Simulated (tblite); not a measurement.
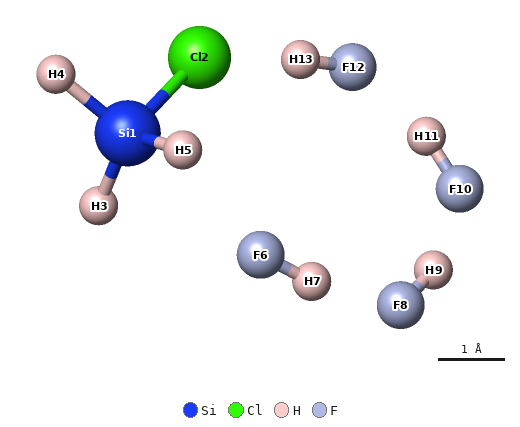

*The input geometry (ball-and-stick view, seen at a tilt; atoms are numbered from 1 in the order of the input).*

Bond lengths as drawn: Cl–Si 2.03 Å, F–H 0.95 to 0.96 Å and H–Si 1.45 to 1.47 Å.

Run report: SiH$_{7}$ClF$_{4}$, molecular dynamics

The run: molecular dynamics of SiH$_{7}$ClF$_{4}$, SMILES [SiH3]Cl.F.F.F.F. Method and program: GFN2-xTB Langevin dynamics, gas phase (tblite 0.8.0).

### Log
```
t/fs     T/K      E/eV
    0.0   501.0   -783.85093
   75.0   329.8   -783.30569
  150.0   435.4   -783.12487
  225.0   362.5   -783.25907
  300.0   462.3   -783.28520
  375.0   309.1   -783.19536
  450.0   449.7   -783.36484
  525.0   488.4   -783.25134
  600.0   443.1   -782.88359
  675.0   385.8   -783.04177
  750.0   406.5   -783.26285
  825.0   358.3   -783.02676
  900.0   300.5   -783.35248
  975.0   415.0   -783.28187
 1050.0   224.3   -783.14537
 1125.0   448.0   -783.10579
 1200.0   399.1   -783.09912
 1275.0   404.4   -783.10313
 1350.0   288.5   -782.92795
 1425.0   465.4   -783.17940
 1500.0   464.9   -783.26125
 1575.0   350.7   -783.17794
 1650.0   358.5   -783.15008
 1725.0   235.2   -783.11997
 1800.0   381.9   -783.03400
 1875.0   453.1   -783.21445
 1950.0   321.6   -783.14035
```

### Trajectory as extended XYZ (Å, eV, eV/Å), 16 of the 27 frames kept, from step=0 to step=3900
```
13
Properties=species:S:1:pos:R:3:forces:R:3 step=0 time_fs=0.0 energy=-783.85093 temperature=501.0
Si   -0.8511   -0.6150    2.5090   -0.0010   0.0000  -0.0010
Cl   -1.8657    0.1320    0.9190    0.0000   0.0000   0.0000
H    -0.3796   -1.9197    2.0908    0.0000  -0.0010   0.0000
H    -1.9241   -0.7196    3.5033    0.0000   0.0000   0.0000
H     0.1135    0.4052    2.8672    0.0010   0.0010   0.0000
F     1.3251   -0.4787    0.7209    0.0050   0.0010  -0.0090
H     1.8479   -0.3364   -0.0615   -0.0050  -0.0010   0.0080
F     2.4004    0.0126   -1.5387   -0.0030   0.0020  -0.0030
H     1.9128    0.3350   -2.2948    0.0030  -0.0020   0.0040
F     0.6908    0.8306   -3.1637   -0.0060   0.0010   0.0030
H    -0.1978    0.8979   -2.8181    0.0060  -0.0010  -0.0020
F    -1.4285    0.8380   -1.8240    0.0010   0.0020  -0.0030
H    -1.6438    0.6182   -0.9095   -0.0010  -0.0020   0.0030
13
Properties=species:S:1:pos:R:3:forces:R:3 step=300 time_fs=150.0 energy=-783.12487 temperature=435.4
Si   -0.8074   -0.0460    2.4594   -1.3520  -0.4430   0.1940
Cl   -1.7840    0.7477    0.8763    0.1490   0.1360  -0.2580
H    -0.9281   -1.4804    2.1134    0.0190   0.4400   0.4670
H    -1.5286    0.5740    3.6282    0.1320  -0.5340  -0.4540
H     0.5041    0.4469    2.5577    1.1430   0.3510  -0.1090
F     1.2131   -1.3366    0.4768   -0.3270  -0.2000   0.2600
H     1.7428   -1.1400   -0.2611    0.3950   0.3550  -0.2640
F     2.4325    0.3439   -1.3299   -0.4300   0.0620  -0.9810
H     2.1368    0.6344   -2.2006    0.2300  -0.1420   0.7800
F     0.8023    0.8738   -3.5314    2.1820   0.4960   0.2750
H    -0.0533    0.5896   -3.6272   -1.9310  -0.4910  -0.1990
F    -1.3628    0.2771   -2.5179   -0.3860  -0.1450  -1.2930
H    -1.0147    0.3124   -1.6749    0.1750   0.1140   1.5810
13
Properties=species:S:1:pos:R:3:forces:R:3 step=450 time_fs=225.0 energy=-783.25907 temperature=362.5
Si   -1.0064    0.2577    2.5238    1.0850   1.1300  -0.2650
Cl   -1.6290    0.4394    0.6359   -0.3920   0.0480  -0.4460
H    -0.9464   -1.1405    2.8051   -0.0990  -0.4100   0.1850
H    -1.7118    1.1693    3.4339   -0.2440  -0.3240  -0.1580
H     0.2971    0.9510    2.2918   -0.2300  -0.3940   0.3570
F     1.2428   -1.3219    0.5071   -0.2870  -0.3450   0.4280
H     1.7226   -0.6656    0.0516    0.2250   0.3320  -0.4130
F     2.0933    0.4436   -1.2152   -0.5180   0.7860  -1.5750
H     1.8302    0.7891   -2.1221    0.6490  -0.8480   1.6550
F     1.2037    0.8947   -3.5672   -0.7710   0.2300  -0.1120
H     0.2589    0.9485   -3.7193    0.4670  -0.2280   0.1450
F    -1.3498    0.5829   -2.6751    0.3310   0.1320  -0.9420
H    -1.2730    0.6900   -1.7613   -0.2160  -0.1090   1.1410
13
Properties=species:S:1:pos:R:3:forces:R:3 step=750 time_fs=375.0 energy=-783.19536 temperature=309.1
Si   -0.9095    0.4221    2.0731   -1.4780  -1.7540   0.5020
Cl   -1.4902    0.5274    0.1262    0.4500  -0.0480  -0.0960
H    -1.3983   -0.9966    2.5310    0.3680   1.3100  -0.5500
H    -1.8918    1.4166    2.5150    0.1910   0.1320   0.2210
H     0.4352    0.5681    2.5188    0.4730   0.3950  -0.1970
F     0.9150   -1.4209    1.0610   -0.3480  -0.2310   0.5580
H     1.2981   -0.9268    0.3544    0.0500  -0.2580  -0.0400
F     1.8532   -0.1503   -0.7350    0.6470   1.2240  -1.0720
H     2.0308    0.5668   -1.3741   -0.4320  -0.7320   0.3730
F     1.3407    1.4458   -2.6264   -1.4390  -0.0950  -0.3010
H     0.3996    1.2896   -2.9055    1.5690  -0.0810   0.3540
F    -0.8592    0.1512   -2.7463    0.6860   0.1000  -1.7160
H    -1.1654    0.3164   -1.8998   -0.7370   0.0370   1.9640
13
Properties=species:S:1:pos:R:3:forces:R:3 step=1050 time_fs=525.0 energy=-783.25134 temperature=488.4
Si   -0.9174    0.0531    2.0682    0.6170  -0.3610   0.6650
Cl   -1.1902    0.1046    0.1098   -0.3810   0.2890  -0.6450
H    -1.2498   -1.3344    2.4289    0.0990   0.3800  -0.0290
H    -1.8226    0.9888    2.7432    0.0650   0.0210  -0.2260
H     0.5112    0.4775    2.1247   -0.5710  -0.1790   0.1530
F     0.5583   -2.1158    0.7678    0.3760   0.1600  -0.4010
H     1.0955   -1.7167    0.0904   -0.0740  -0.1670   0.3690
F     2.2984   -0.4051   -0.6243   -0.1390   0.7800  -0.3170
H     2.3392    0.4764   -1.0142   -0.0900  -0.6940   0.2060
F     1.4462    1.6941   -2.0954   -1.4670  -1.6460  -0.0920
H     0.6762    1.0567   -2.3010    1.6370   1.4920   0.1040
F    -0.5571    0.1870   -2.7121    2.0170   0.1240  -2.8570
H    -1.0641    0.1866   -1.9832   -2.0900  -0.2000   3.0680
13
Properties=species:S:1:pos:R:3:forces:R:3 step=1350 time_fs=675.0 energy=-783.04177 temperature=385.8
Si   -0.6831   -0.2052    2.1582    0.8180  -0.4760   0.7740
Cl   -1.7682   -0.0275    0.4765    0.1210   0.1110  -0.2330
H    -0.7371   -1.6041    2.5861   -0.0870  -0.0440  -0.3020
H    -1.2997    0.4706    3.3293    0.1130   0.2240  -0.6550
H     0.7502    0.0952    1.8610   -0.8000   0.1570   0.0310
F     1.1489   -2.6572    0.2217   -0.0420  -0.0360   0.0570
H     1.8327   -2.0421    0.0050   -0.1880  -0.2220   0.1820
F     2.4513   -0.7421   -0.6752    0.3550  -0.0580   0.3440
H     2.1468   -0.4135   -1.4834   -0.1870   0.4840  -0.5300
F     0.8813    1.6380   -1.8970    0.6040   0.1300   0.1540
H     0.4022    0.9990   -2.3967   -0.2390   0.1850  -0.1200
F    -0.7651    0.0070   -2.4147   -0.8330  -0.3820   1.5460
H    -1.1403    0.0032   -1.4781    0.3640  -0.0740  -1.2490
13
Properties=species:S:1:pos:R:3:forces:R:3 step=1500 time_fs=750.0 energy=-783.26285 temperature=406.5
Si   -0.7684   -0.1477    2.2551    0.8170  -0.2740  -1.0810
Cl   -1.8297   -0.2540    0.4837   -0.0980  -0.0380   0.7340
H    -0.1087   -1.5027    2.2673   -0.3400   0.8830   0.0730
H    -1.5507    0.1068    3.4478   -0.2550   0.0150  -0.0370
H     0.0390    1.0578    1.8525   -0.2190  -0.6240   0.4160
F     1.2296   -2.7573    0.3166   -0.0160   0.2130  -0.0100
H     1.5831   -1.9374    0.0161    0.1080  -0.1120  -0.0130
F     2.5091   -0.3941   -0.4643   -0.0440  -1.0150   0.6860
H     2.5738    0.3650   -0.9786   -0.1560   0.9250  -0.6420
F     1.2080    1.3964   -1.7916    1.1600   0.3920   0.3280
H     0.3611    1.1264   -2.0156   -1.2120  -0.5680  -0.3980
F    -1.0986   -0.1499   -2.2499    0.8260   0.4650  -0.9880
H    -1.7211   -0.3216   -1.5905   -0.5710  -0.2620   0.9330
13
Properties=species:S:1:pos:R:3:forces:R:3 step=1800 time_fs=900.0 energy=-783.35248 temperature=300.5
Si   -0.3068    0.2937    2.4352   -0.7290   0.5050  -0.1530
Cl   -1.4174   -0.5929    0.9183    0.0250   0.3750   0.7420
H     0.5371   -0.7387    3.0006   -0.1460  -0.1130   0.1160
H    -1.5249    0.8015    3.1933    0.9340  -0.2320  -0.2250
H     0.6024    1.3876    1.9693   -0.6080  -0.3770   0.0670
F     0.7824   -2.2655    0.8048    0.0710  -0.5860   0.1830
H     1.2062   -1.5492    0.3809    0.1550   0.1880  -0.1580
F     1.6998   -0.0271   -0.0350    0.2600   0.3270   0.0370
H     1.7871    0.7719   -0.5448   -0.1390  -0.2530  -0.1880
F     1.2240    1.4445   -1.9839   -0.1600  -0.0330  -0.1380
H     0.4732    0.9851   -2.3485    0.0510  -0.0190   0.2830
F    -0.8493   -0.1015   -1.7299    0.1220   0.2240  -0.4000
H    -1.1816   -0.3363   -0.8518    0.1660  -0.0050  -0.1680
13
Properties=species:S:1:pos:R:3:forces:R:3 step=2100 time_fs=1050.0 energy=-783.14537 temperature=224.3
Si    0.1390    0.6232    2.4933   -0.8800  -0.4730   0.8600
Cl   -1.3361   -0.2406    1.3624    0.1540  -0.0150  -0.0740
H     0.8006   -0.5339    3.1997   -0.5080   0.7390  -0.2100
H    -0.6862    1.6755    3.2314    0.6880  -0.7700  -0.2780
H     1.0232    1.1905    1.5446    0.5670   0.4580  -0.5250
F     1.3426   -2.9625    0.5478   -0.2290   0.2310   0.1070
H     1.2783   -2.0362    0.3580    0.2940  -0.4090  -0.0710
F     1.8439   -0.6627   -0.4749   -0.4360   0.9290  -0.9120
H     1.5886   -0.0588   -1.1945    0.3360  -0.5750   0.9170
F     1.4592    1.6167   -2.0614   -0.2930  -0.0460  -0.3840
H     0.7348    1.7126   -2.6632    0.3200  -0.1090   0.4500
F    -0.5813    0.1332   -1.5135   -0.6750  -0.5300   0.7410
H    -1.0797   -0.2534   -0.7665    0.6620   0.5700  -0.6220
13
Properties=species:S:1:pos:R:3:forces:R:3 step=2400 time_fs=1200.0 energy=-783.09912 temperature=399.1
Si    0.0586    0.7803    2.2838   -0.3520   0.3910   0.5370
Cl   -1.1498   -0.3634    1.1639   -0.3250   0.0780  -0.3980
H     1.3780    0.5462    1.8198    0.8980   0.1210  -0.6290
H     0.1254    0.0303    3.5511   -0.4260   0.4730   0.0360
H    -0.3677    2.2245    2.0951    0.1820  -0.9900   0.2990
F     1.2758   -2.7398    1.1932   -0.4050  -0.2990   0.7590
H     1.6314   -2.3566    0.4359    0.5040   0.3730  -0.8250
F     2.3621   -1.1156   -0.8189   -0.4930   0.5500   0.0250
H     2.0181   -0.2584   -1.0487    0.4400  -0.4290  -0.0540
F     1.6909    1.6210   -1.9120    2.2870  -0.1190   0.3980
H     0.7961    1.5758   -1.9795   -2.4720  -0.1360  -0.3230
F    -0.8324    0.6659   -1.6308    0.6440   0.5270  -0.9080
H    -1.2756    0.4138   -0.8611   -0.4830  -0.5410   1.0820
13
Properties=species:S:1:pos:R:3:forces:R:3 step=2550 time_fs=1275.0 energy=-783.10313 temperature=404.4
Si    0.2033    0.8532    2.0976   -0.4550   1.4900  -0.2190
Cl   -0.8465   -0.6331    1.1947   -0.0420   0.2760   0.1840
H     1.3317    1.3317    1.2996   -0.2500  -0.1350  -0.3120
H     0.8202    0.5289    3.3294    0.1730  -0.6560   0.8560
H    -0.7354    2.0194    2.4104    0.4300  -0.8640  -0.3990
F     1.2047   -2.6103    1.4115    0.1740   0.0050  -0.3210
H     1.5469   -2.5503    0.5362    0.0730  -0.0500   0.2440
F     2.9347   -1.1532   -0.8896    0.4320  -1.4480   0.1400
H     2.5084   -0.3524   -0.7971   -0.5570   1.5410  -0.1870
F     1.6156    1.1670   -1.5288   -0.5950  -0.0640  -0.1260
H     0.6973    1.1213   -1.8301    0.7930  -0.0720   0.2800
F    -0.7096    0.3835   -1.4548   -0.3860  -0.0400   0.4320
H    -0.9398    0.0867   -0.5476    0.2100   0.0180  -0.5720
13
Properties=species:S:1:pos:R:3:forces:R:3 step=2850 time_fs=1425.0 energy=-783.17940 temperature=465.4
Si    0.4803    0.7479    2.0067    0.1930  -0.4200  -0.9380
Cl   -0.8076   -0.7771    1.4162    0.3560   0.3230  -0.2850
H     1.7227    0.7519    1.0890   -0.9650  -0.0830   0.9830
H     0.3916    0.5813    3.4276    0.5750  -0.1960   0.5570
H    -0.3310    1.9199    1.8025   -0.0800   0.5470  -0.3640
F     1.5327   -2.7902    1.2869   -0.6160  -0.3350   0.9940
H     2.0154   -2.5088    0.5598    0.7180   0.3100  -0.9970
F     2.8403   -1.5409   -0.6675   -0.3820   1.4740  -0.4290
H     2.6784   -0.6297   -0.9948    0.3260  -1.2010   0.3270
F     2.0299    0.9259   -1.7034    0.1070  -0.3410   0.0090
H     1.1664    0.7000   -2.0229   -0.0870   0.0800   0.1310
F    -0.2708   -0.0075   -1.3781    0.2250   0.2290  -0.5920
H    -0.4193   -0.1615   -0.4594   -0.3700  -0.3870   0.6050
13
Properties=species:S:1:pos:R:3:forces:R:3 step=3150 time_fs=1575.0 energy=-783.17794 temperature=350.7
Si    0.6559    0.2421    2.7829    1.2580  -0.9570  -0.0010
Cl   -0.4191   -1.1486    1.8460   -0.5210  -0.0950  -0.2280
H     0.8876   -0.0879    4.1675    0.0090  -0.4650   0.3690
H     0.1055    1.5224    2.9041   -0.7910   1.3000  -0.3450
H     1.8923    0.1393    2.0196    0.0520   0.2690   0.0460
F     2.0438   -2.7900    1.7011    0.0050  -0.2240   0.3360
H     2.0654   -2.5646    0.7987    0.1770   0.2610  -0.3060
F     2.3931   -1.2143   -0.5416   -0.1140  -0.5410   0.6670
H     2.3121   -0.8738   -1.4002    0.1870   0.4760  -0.6840
F     2.1041    0.2851   -2.7144   -0.7240  -0.1360   0.1660
H     1.1631    0.3891   -2.6063    0.4440   0.0420   0.0060
F    -0.1094   -0.2694   -1.0204    0.2380   0.0960  -0.5020
H    -0.0126   -0.7749   -0.2315   -0.2210  -0.0250   0.4760
13
Properties=species:S:1:pos:R:3:forces:R:3 step=3450 time_fs=1725.0 energy=-783.11997 temperature=235.2
Si    0.3917   -0.1689    3.3852    1.2620   0.9360   0.7730
Cl   -0.6291   -0.9214    1.8565    0.0370  -0.4080  -0.4190
H     0.3145   -1.0149    4.6173    0.0240   0.2340  -0.7990
H    -0.4408    1.0419    3.5249    0.1810  -0.0510   0.2100
H     1.8613    0.3269    3.0803   -1.5080  -0.7450   0.1080
F     2.2326   -2.8002    2.0271   -0.0860  -0.0310  -0.3110
H     2.4273   -2.7056    1.1053    0.1060   0.1740   0.3860
F     3.0523   -1.3859   -0.0886   -0.1170  -0.0870   0.1140
H     2.8184   -0.6241   -0.5849    0.0330   0.0120  -0.2740
F     2.1669   -0.2743   -2.3414    1.7390   0.9040   0.1050
H     1.4038   -0.7605   -2.3711   -1.6880  -0.7960   0.0270
F     0.0127   -0.6053   -1.0081   -0.0770  -0.1110  -0.2020
H    -0.4932   -0.6889   -0.2147    0.0960  -0.0320   0.2820
13
Properties=species:S:1:pos:R:3:forces:R:3 step=3600 time_fs=1800.0 energy=-783.03400 temperature=381.9
Si    0.3179   -0.6451    3.2146    1.6680   1.2670  -0.1080
Cl   -0.9437   -1.1608    1.7522    0.0830   0.0260  -0.6330
H     0.1099   -1.6107    4.2188    0.0770  -1.0210   0.6460
H    -0.4006    0.5239    3.7584    0.2880   0.1790  -0.2140
H     1.8782   -0.3540    2.8882   -2.0230  -0.2910   0.1680
F     1.9364   -2.8257    2.0416    0.8820   0.2070  -2.1750
H     2.3560   -2.6933    1.1334   -0.8200  -0.0650   2.1430
F     3.2252   -1.3082    0.0615   -0.0770  -0.0850   0.1330
H     3.1342   -0.6809   -0.6383   -0.0370  -0.1610  -0.0890
F     2.3612   -0.3236   -2.1395   -0.3670   0.0180  -0.1870
H     1.4574   -0.4635   -2.3892    0.2530   0.0540   0.3200
F    -0.1500   -0.5746   -1.0884    0.3870   0.1200  -0.7700
H    -0.4910   -0.4730   -0.2265   -0.3120  -0.2480   0.7650
13
Properties=species:S:1:pos:R:3:forces:R:3 step=3900 time_fs=1950.0 energy=-783.14035 temperature=321.6
Si    0.0063   -0.9838    3.0865    0.0880  -0.3930   0.9740
Cl   -1.1311   -1.6207    1.5470   -0.0360  -0.0090  -0.5320
H     0.8843   -2.1417    3.5445   -1.1090   0.8790   0.1150
H    -1.0290   -0.2553    3.9357    0.7260  -0.6550  -0.3390
H     0.8835   -0.0028    2.5014    0.2450   0.4080  -0.1680
F     1.8853   -2.3990    1.5506    0.4520   0.9510  -0.8270
H     2.2604   -1.6272    1.1083    0.0400  -1.0580   0.4750
F     3.8652   -0.9246    0.1922    0.5620  -0.9300   1.7140
H     3.4616   -0.4975   -0.4946   -0.8510   1.0360  -1.8790
F     2.1202   -0.1044   -1.7016   -0.4320  -0.3690   0.1070
H     1.2043   -0.3830   -1.8109    0.5030   0.3990   0.0530
F    -0.3288   -0.5270   -1.1923    0.0640  -0.5180   1.0780
H    -0.4778   -0.8901   -0.2884   -0.2520   0.2590  -0.7700
```

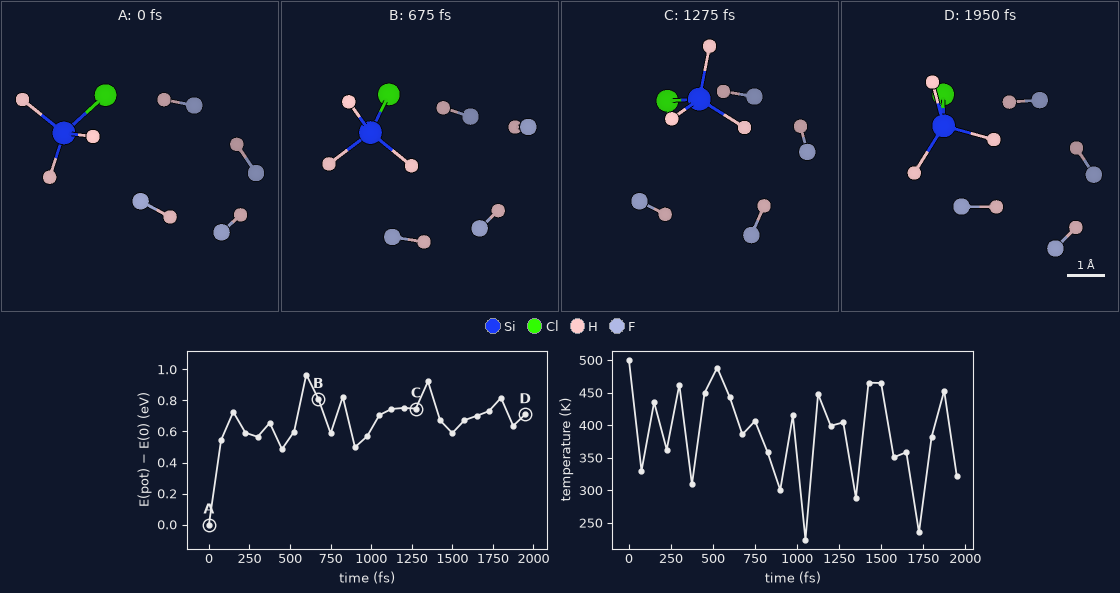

*Frames of the molecular dynamics (ball-and-stick, seen at a tilt) above the curves, on which the letters mark them.*

The trajectory kept here has 27 frames over 1950 fs. The temperature starts at 501 K, ranges from 224 to 501 K and averages 372 K over the second half. The potential energy ends 0.711 eV above its first value. After an unweighted best fit of the last frame on the first, the root-mean-square displacement is 0.76 Å, and F6 has moved furthest (1.30 Å).

The run was set up as follows.

### The input
```
{"job": {"kind": "md", "xc": "GFN2-xTB", "basis": "xTB", "temperature": 400.0, "steps": 4000}, "charge": 0, "multiplicity": 1, "parts": [{"atoms": "0-4", "charge": 0, "multiplicity": 1}, {"atoms": "5-6", "charge": 0, "multiplicity": 1}, {"atoms": "7-8", "charge": 0, "multiplicity": 1}, {"atoms": "9-10", "charge": 0, "multiplicity": 1}, {"atoms": "11-12", "charge": 0, "multiplicity": 1}]}
Si     0.034660     0.104783     0.544141
Cl    -0.979976     0.851822    -1.045910
H      0.506161    -1.199914     0.125953
H     -1.038355     0.000187     1.538454
H      0.999193     1.124997     0.902366
F      2.210786     0.241065    -1.243987
H      2.733580     0.383363    -2.026368
F      3.286166     0.732352    -3.503582
H      2.798547     1.054792    -4.259721
F      1.576532     1.550400    -5.128556
H      0.687896     1.617674    -4.782969
F     -0.542778     1.557765    -3.788869
H     -0.758054     1.337982    -2.874346
```

The first line tells a small driver script what to run in tblite; the rest is the geometry in Å.

Run as:
```bash
OMP_NUM_THREADS=1 python <driver script> task.json out
```

### Results in brief

| quantity | value |
| --- | --- |
| outcome | finished |
| mean temperature over the second half | 372 K |
| trajectory | 27 frames kept, 1950 fs |
| hardware | 1 CPU thread, shared host |
| wall time | 21 s |
| peak memory | 0.26 GiB |

Hardware used: one thread of Arm Neoverse V2. The machine was shared with other jobs.
